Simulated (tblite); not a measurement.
Molecular dynamics, with input and output: CH6Si (part 1 of 2)

System: CH6Si (methylsilane), SMILES C[SiH3].
Method: GFN2-xTB Langevin dynamics, gas phase (tblite 0.8.0).

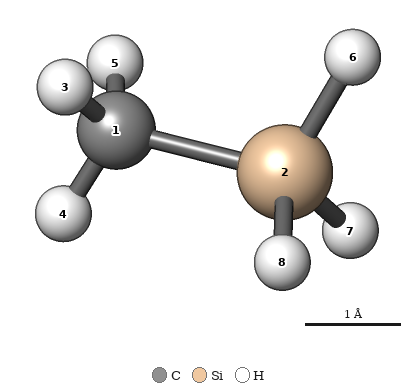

Fig. 1: The starting structure (ball-and-stick view, seen at a tilt; atoms are numbered from 1 in the order of the input). Bond lengths as drawn: C–H 1.09 Å, C–Si 1.90 Å and H–Si 1.46 Å.

### The input
```
{"job": {"kind": "md", "xc": "GFN2-xTB", "basis": "xTB", "temperature": 600, "steps": 2000, "every": 50}, "charge": 0, "multiplicity": 1}
C     -0.975154    -0.114985     0.016011
Si     0.906814     0.108337    -0.021037
H     -1.439140     0.561833     0.728668
H     -1.247610    -1.127922     0.300318
H     -1.414938     0.082300    -0.958054
H      1.227723     1.482756    -0.412896
H      1.493647    -0.823464    -0.987130
H      1.457714    -0.159443     1.309554
```

The first line tells a small driver script what to run in tblite; the rest is the geometry in Å.

Launched with:
```bash
OMP_NUM_THREADS=1 python <driver script> task.json out
```

### Output
```
t/fs     T/K      E/eV
    0.0   468.1   -188.29268
   25.0   460.0   -187.94719
   50.0   418.8   -187.58066
   75.0   612.0   -187.69889
  100.0   816.0   -187.65590
  125.0   698.6   -187.58038
  150.0   868.8   -187.80098
  175.0   591.9   -187.67254
  200.0   823.0   -187.88747
  225.0   709.3   -187.87569
  250.0   449.2   -187.53527
  275.0   523.6   -187.47548
  300.0   618.7   -187.29946
  325.0   758.9   -187.71336
  350.0   627.0   -187.76611
  375.0   566.1   -187.56151
  400.0   798.4   -187.30788
  425.0  1061.7   -187.31083
  450.0   867.5   -187.00066
  475.0   810.4   -186.91105
  500.0   905.9   -187.04325
  525.0  1511.8   -187.58119
  550.0  1232.0   -187.24289
  575.0   831.1   -187.00642
  600.0   854.2   -187.32600
  625.0  1017.6   -187.82388
  650.0   460.4   -187.35955
  675.0   768.7   -187.22192
  700.0  1146.3   -187.21181
  725.0   562.3   -186.79867
  750.0   478.6   -186.91337
  775.0  1005.4   -187.37229
  800.0  1173.9   -187.66950
  825.0  1350.8   -187.71657
  850.0  1113.7   -186.89209
  875.0   957.0   -186.51321
  900.0  1147.9   -187.13570
  925.0  1125.2   -186.82673
  950.0  1071.0   -187.31468
  975.0  1037.2   -187.63628
 1000.0   722.5   -187.56701
```

### Trajectory as extended XYZ (Å, eV, eV/Å), 41 frames, from step=0 to step=40
```
8
Properties=species:S:1:pos:R:3:forces:R:3 step=0 time_fs=0.0 energy=-188.29268 temperature=468.1
C    -0.9752   -0.1150    0.0160   -0.0052  -0.0001  -0.0006
Si    0.9068    0.1083   -0.0210   -0.0019   0.0003   0.0027
H    -1.4391    0.5618    0.7287    0.0039  -0.0051  -0.0060
H    -1.2476   -1.1279    0.3003    0.0018   0.0065  -0.0026
H    -1.4149    0.0823   -0.9581    0.0008  -0.0029   0.0067
H     1.2277    1.4828   -0.4129    0.0023  -0.0002  -0.0008
H     1.4936   -0.8235   -0.9871   -0.0025   0.0021   0.0014
H     1.4577   -0.1594    1.3096    0.0009  -0.0005  -0.0007
8
Properties=species:S:1:pos:R:3:forces:R:3 step=1 time_fs=25.0 energy=-187.94719 temperature=460.0
C    -0.9996   -0.0909   -0.0014    0.7998   0.5853   1.9265
Si    0.9109    0.1034   -0.0177   -0.5730   2.3002  -0.4847
H    -1.5564    0.8306    0.2575    0.3672  -0.6361  -0.2882
H    -1.2347   -0.8604    0.7461   -0.0584   0.3677   0.0284
H    -1.3114   -0.5020   -0.9003   -0.7397  -0.3114  -1.7131
H     1.4519    1.5880    0.0748   -0.6625  -1.2699  -0.2483
H     1.4678   -0.5862   -1.1351    0.2271  -0.2182  -0.8382
H     1.4882   -0.5248    1.0798    0.6396  -0.8176   1.6176
8
Properties=species:S:1:pos:R:3:forces:R:3 step=2 time_fs=50.0 energy=-187.58066 temperature=418.8
C    -0.9809   -0.0256    0.0416    0.8083   0.3637  -0.0803
Si    0.9074    0.0520   -0.0524    0.9580  -2.1341   0.0254
H    -1.2676    0.9517   -0.2983   -0.6932   0.1554  -0.6065
H    -1.2882   -0.0392    1.0724   -0.0948  -0.3908   0.3280
H    -1.4179   -0.8298   -0.5108   -0.4305  -0.1227  -0.2173
H     1.1442    1.2744    0.5510    0.5802   1.9327   0.8768
H     1.6983    0.2036   -1.4273   -0.9323  -0.5737   1.2388
H     1.3599   -0.9741    1.1435   -0.1959   0.7695  -1.5650
8
Properties=species:S:1:pos:R:3:forces:R:3 step=3 time_fs=75.0 energy=-187.69889 temperature=612.0
C    -1.0212    0.0782    0.1066    0.9943  -1.6017  -2.0019
Si    0.9381    0.0334   -0.0566   -1.1498   1.3852   1.5962
H    -1.3891    0.4794   -0.8651   -0.0079  -0.0367   0.9131
H    -1.4001    0.6090    0.9187   -0.5493   0.7940   1.0126
H    -1.4134   -0.9782    0.1439    0.4296   1.0657   0.1147
H     1.6786    1.0253    0.9771   -0.7878  -0.9612  -1.3211
H     1.0321    0.0143   -1.4758    0.4826   0.6425  -1.0214
H     1.3217   -1.2988    0.1765    0.5883  -1.2878   0.7078
8
Properties=species:S:1:pos:R:3:forces:R:3 step=4 time_fs=100.0 energy=-187.65590 temperature=816.0
C    -0.9174    0.1884    0.2749   -0.4006  -1.0193   1.9926
Si    0.8585   -0.0492   -0.1558    2.2625  -0.3369  -1.3492
H    -1.5963    0.2421   -0.5384   -0.4311   0.4931  -0.4928
H    -0.8851    1.0529    0.9483   -0.6685   0.0277  -0.5487
H    -1.2908   -0.6471    0.9257    0.3070   0.5528  -0.5194
H     1.7001    0.7992    0.6101    0.4938   0.5599   1.3330
H     1.2702    0.7865   -1.3796   -0.6451  -1.0333   0.0693
H     1.5952   -1.3858    0.0803   -0.9180   0.7559  -0.4849
8
Properties=species:S:1:pos:R:3:forces:R:3 step=5 time_fs=125.0 energy=-187.58038 temperature=698.6
C    -0.9046    0.2536    0.5081   -0.3742   1.5159  -1.5018
Si    0.8914   -0.0511   -0.2557   -0.8868  -0.3520   0.5024
H    -1.6784   -0.0603   -0.2669    0.8928   0.8935   0.7250
H    -1.1601    1.3258    0.9246    0.5841  -2.0439  -1.0677
H    -1.1001   -0.4335    1.2744    0.0668  -0.7102   1.2976
H     1.8637    0.7480    0.7299   -0.7938  -0.8086  -1.2694
H     0.7030    0.1357   -1.7810    0.4525   0.2588   1.1449
H     1.1016   -1.5994   -0.2153    0.0587   1.2464   0.1689
8
Properties=species:S:1:pos:R:3:forces:R:3 step=6 time_fs=150.0 energy=-187.80098 temperature=868.8
C    -0.8233    0.2904    0.5668   -1.1927   0.0956  -2.4904
Si    0.8240   -0.0783   -0.2791    0.8628   0.6180   0.8918
H    -1.7254   -0.1450   -0.0671    1.6867   1.1656   0.9068
H    -0.8768    1.3953    0.6147   -0.5468  -0.8462   0.4214
H    -0.9167   -0.2412    1.4664    0.0111   0.0069   1.3702
H     2.1428    0.4182    0.2456   -0.5855   0.2734   0.2290
H     0.8827    0.4587   -1.5827   -0.2365   0.2728  -1.1846
H     1.1100   -1.4408   -0.1035    0.0009  -1.5861  -0.1441
8
Properties=species:S:1:pos:R:3:forces:R:3 step=7 time_fs=175.0 energy=-187.67254 temperature=591.9
C    -0.8274    0.3433    0.5607    0.1848  -5.4256   0.0040
Si    0.8530   -0.1160   -0.2719   -1.5683   0.3443  -1.3063
H    -1.6297   -0.0319   -0.0869    0.0355   0.2077   0.1891
H    -0.8601    1.3419    0.5839   -0.4357   3.2860   0.8012
H    -0.9583   -0.2562    1.5279    0.1397   1.4706  -1.0226
H     1.6077    0.8820    0.4166    1.0525   0.1568   0.2411
H     0.5295    0.4575   -1.7043    0.6070  -0.6583   0.9995
H     1.1985   -1.5620   -0.3102   -0.0154   0.6186   0.0940
8
Properties=species:S:1:pos:R:3:forces:R:3 step=8 time_fs=200.0 energy=-187.88747 temperature=823.0
C    -0.9105    0.3508    0.5272    2.5625  -3.0084   0.9095
Si    0.8781   -0.1009   -0.2684   -0.8635   0.8146   1.3364
H    -1.6547    0.0659   -0.1491   -1.0482  -0.2483  -0.9781
H    -0.9941    1.3556    0.7697   -0.2223   1.3868   0.7544
H    -1.0067   -0.3915    1.4149   -0.0067   1.7028  -1.0813
H     2.0685    0.7236    0.1746   -0.7304  -0.3332  -0.1781
H     0.7045    0.0217   -1.6847    0.0778  -0.0131  -0.6381
H     1.0541   -1.4516    0.2298    0.2308  -0.3013  -0.1247
8
Properties=species:S:1:pos:R:3:forces:R:3 step=9 time_fs=225.0 energy=-187.87569 temperature=709.3
C    -0.8271    0.2642    0.4306   -1.1271   1.2137   1.8836
Si    0.8168   -0.0701   -0.2240    3.5821  -1.1439   0.2324
H    -1.6012    0.2846   -0.3133   -0.3797  -0.0885  -0.0106
H    -0.7290    1.3120    0.8753   -0.6945  -1.3927  -0.2233
H    -1.0298   -0.4944    1.2228   -0.2945   0.9183  -0.5223
H     1.8602    0.8828    0.2514   -0.4092   0.0080  -0.1000
H     0.9894   -0.1622   -1.6260   -0.1451   0.0574  -1.1112
H     1.4444   -1.3582    0.2763   -0.5321   0.4277  -0.1485
8
Properties=species:S:1:pos:R:3:forces:R:3 step=10 time_fs=250.0 energy=-187.53527 temperature=449.2
C    -1.0126    0.1850    0.4712    1.1560   2.8207  -1.6099
Si    0.9445   -0.0358   -0.2315   -3.3375  -1.8427   0.3655
H    -1.5520    0.3253   -0.5393    0.2870  -0.5254   1.9261
H    -1.2626    1.1328    1.1115    0.8788  -1.3153  -1.3582
H    -1.3624   -0.5832    1.0904   -0.4273  -1.2924   0.0947
H     1.7061    0.9654    0.3402    1.2498   1.2638   0.7897
H     0.7424    0.1303   -1.6666    0.2300   0.0218  -0.1194
H     1.3222   -1.4774    0.0440   -0.0367   0.8696  -0.0885
8
Properties=species:S:1:pos:R:3:forces:R:3 step=11 time_fs=275.0 energy=-187.47548 temperature=523.6
C    -0.8270    0.0742    0.4022   -3.5769   1.2388   2.1469
Si    0.8176    0.0054   -0.2217    4.9835   1.0724  -0.7112
H    -1.5975    0.4953   -0.3268    0.7030  -1.0841   1.3077
H    -0.7339    0.7858    1.2465   -0.4856   0.4286  -0.5007
H    -1.0667   -0.8002    1.0341   -0.6235  -0.0083  -1.1874
H     1.9243    0.8066    0.6133   -1.0751  -0.6948  -0.4124
H     1.0951    0.6661   -1.4774   -0.2709  -0.0212  -0.4944
H     1.2881   -1.3340   -0.1615    0.3455  -0.9314  -0.1485
8
Properties=species:S:1:pos:R:3:forces:R:3 step=12 time_fs=300.0 energy=-187.29946 temperature=618.7
C    -1.0025    0.0062    0.5093    2.3067  -2.8435  -3.6017
Si    0.9332    0.0750   -0.2513   -2.1854  -0.7840   0.5154
H    -1.6078    0.2700   -0.4026    0.1319  -0.5442   1.4805
H    -1.2987    0.3765    1.3912   -0.6421   2.8721   2.4832
H    -1.1328   -1.0572    0.8708    0.0016   0.2937  -1.5176
H     1.7164    0.2220    0.9753    0.2393   0.3040  -0.2722
H     0.7335    0.9336   -1.4418    0.3703   0.1440   0.4793
H     1.3563   -1.2328   -0.8958   -0.2223   0.5580   0.4332
8
Properties=species:S:1:pos:R:3:forces:R:3 step=13 time_fs=325.0 energy=-187.71336 temperature=758.9
C    -0.8834   -0.1109    0.4314    2.3283   1.1822   1.6094
Si    0.8528    0.0988   -0.2320    1.7688   1.0002   0.5564
H    -1.4938    0.0148   -0.3690   -2.2331   0.2207  -1.6792
H    -0.9506    0.6580    1.1683   -0.6982   1.1302   0.2063
H    -1.0512   -0.9380    1.0369   -0.3142  -1.9403   0.2714
H     1.9510    0.0212    0.8108   -0.6186  -0.1876  -0.3510
H     1.1735    1.5661   -0.6889   -0.5706  -1.2967  -0.0061
H     0.9601   -1.0663   -1.0755    0.3376  -0.1087  -0.6071
8
Properties=species:S:1:pos:R:3:forces:R:3 step=14 time_fs=350.0 energy=-187.76611 temperature=627.0
C    -0.9096   -0.0296    0.4317   -0.2381   1.3167   0.0937
Si    0.8529    0.0612   -0.2262    1.7641  -1.2323  -0.2734
H    -1.6862   -0.2462   -0.3344    0.5414   0.2065   0.8570
H    -1.1307    0.9288    1.0095    0.0000  -0.9975  -1.1065
H    -0.8582   -0.7551    1.2102   -0.5390  -0.8742   0.2856
H     1.8672   -0.6167    0.7662   -0.9960   0.4051  -0.7597
H     1.3141    1.3852   -0.3353    0.2250   1.5338   0.2268
H     1.3637   -0.3302   -1.6083   -0.7575  -0.3582   0.6765
8
Properties=species:S:1:pos:R:3:forces:R:3 step=15 time_fs=375.0 energy=-187.56151 temperature=566.1
C    -0.9485    0.0052    0.4901    1.1936   0.1226  -1.1746
Si    0.9072    0.0578   -0.2509   -2.4440   2.3667   0.8617
H    -1.3973   -0.4178   -0.4130   -0.7730  -0.1207   0.6051
H    -1.4051    1.0316    0.6288    0.5757  -1.5799   0.4048
H    -0.9828   -0.7460    1.3096   -0.4479   1.1807  -0.4948
H     1.6052   -0.9751    0.3291    1.2487  -1.8680   0.6087
H     1.4178    1.2683    0.5091    0.0448  -0.3654  -0.9067
H     0.5858   -0.0962   -1.6792    0.6020   0.2640   0.0959
8
Properties=species:S:1:pos:R:3:forces:R:3 step=16 time_fs=400.0 energy=-187.30788 temperature=798.4
C    -0.9550   -0.0441    0.3062    1.5868   1.0736   0.9835
Si    0.8768    0.0826   -0.1547    1.5332  -1.9658  -0.1884
H    -1.6728   -0.7002   -0.1384    0.2136  -0.4673  -0.2188
H    -1.2698    1.0146    0.0285   -0.2311  -1.1978   1.5472
H    -0.6825   -0.3911    1.3878   -1.8137   1.2535  -1.2888
H     1.4497   -1.4218   -0.2443   -0.4441   1.3868   0.4454
H     1.8043    0.9824    0.6665   -0.8594  -0.6364  -0.2732
H     1.1123    0.4543   -1.5015    0.0148   0.5533  -1.0069
8
Properties=species:S:1:pos:R:3:forces:R:3 step=17 time_fs=425.0 energy=-187.31083 temperature=1061.7
C    -0.9938    0.0989    0.2643    1.7856  -3.6621   0.3519
Si    0.9207    0.0089   -0.1396   -2.1669   2.5322  -1.0773
H    -1.4831   -0.7023   -0.3072    0.3202  -0.8276   0.2007
H    -1.4044    0.8344   -0.3172   -1.0671   2.7993   0.3946
H    -1.1646   -0.2236    1.3324   -0.2757   1.5129  -1.2347
H     1.3683   -1.3032   -0.1659    0.5424  -1.8260  -0.6078
H     1.6363    0.5272    0.9448    0.8119   0.7797   1.3036
H     1.0712    1.1297   -1.2417    0.0496  -1.3083   0.6691
8
Properties=species:S:1:pos:R:3:forces:R:3 step=18 time_fs=450.0 energy=-187.00066 temperature=867.5
C    -0.9221    0.2520    0.2609    0.2639  -4.2750  -1.8170
Si    0.8824   -0.0405   -0.1228    1.5757  -2.0621   1.8804
H    -1.5324   -0.4673   -0.4058    0.7550   0.5661   1.0705
H    -1.1520    1.1253   -0.1807   -1.1241   3.2691  -0.1640
H    -1.0885   -0.0312    1.2519   -0.8549   0.4956   1.2645
H     1.3754   -1.7166   -0.4445   -0.5680   1.7013   0.8963
H     1.6646    0.6733    1.0590   -0.5293  -0.7316  -1.2775
H     1.0391    0.2461   -1.4663    0.4817   1.0365  -1.8530
8
Properties=species:S:1:pos:R:3:forces:R:3 step=19 time_fs=475.0 energy=-186.91105 temperature=810.4
C    -0.9160    0.3992    0.2863    0.1569   2.1858  -5.1299
Si    0.8595   -0.1318   -0.1569    0.8817   2.1518  -1.9089
H    -1.7532    0.1418   -0.4214    1.0365  -0.3383   0.6973
H    -1.0393    1.4608    0.3889    0.2089   0.5290   0.3374
H    -0.9248   -0.0715    1.1392   -1.2516  -2.1738   4.6466
H     0.9258   -1.3853    0.3847   -0.3139  -2.9370   0.4328
H     2.1470    0.1728    0.4200    0.4569   0.9614   1.3934
H     1.5593    0.2948   -1.4068   -1.1755  -0.3788  -0.4687
8
Properties=species:S:1:pos:R:3:forces:R:3 step=20 time_fs=500.0 energy=-187.04325 temperature=905.9
C    -0.8032    0.5497    0.3968    3.7087   2.4596  -5.9812
Si    0.8298   -0.2316   -0.1793    0.5861   0.0313  -0.2352
H    -1.4949    0.2970   -0.3315   -1.8174  -0.5699  -0.7776
H    -0.5214    1.6575    0.1024   -0.8331  -1.5820   0.9387
H    -1.0751    0.4771    1.3075   -1.9542  -0.4331   5.9159
H     1.2050   -1.7457   -0.3510   -0.3333   1.3011   0.6684
H     1.6638    0.7754    0.6713    0.0702  -1.2095  -0.7969
H     0.6095    0.1107   -1.6202    0.5730   0.0023   0.2679
8
Properties=species:S:1:pos:R:3:forces:R:3 step=21 time_fs=525.0 energy=-187.58119 temperature=1511.8
C    -0.7696    0.6776    0.4081    2.4975   3.0552  -0.8616
Si    0.8268   -0.2686   -0.2222   -2.0123   0.0326   1.3703
H    -1.5259    0.0897    0.0212   -1.8324  -0.3026  -1.1443
H    -0.7752    1.8591    0.0972   -0.4079  -2.9218   0.6207
H    -0.8910    0.6068    1.4640    0.2656   0.2684   0.7344
H     0.3054   -1.4522    0.5376    0.7401  -0.2445  -0.6542
H     2.0462    0.1625    0.3647    0.7854   0.3016   0.3326
H     0.9214   -0.2127   -1.6567   -0.0359  -0.1889  -0.3980
```

Time and hardware: the tblite run behind this (8 atoms in its input) took 16 s (wall time) on one thread (processor not recorded).
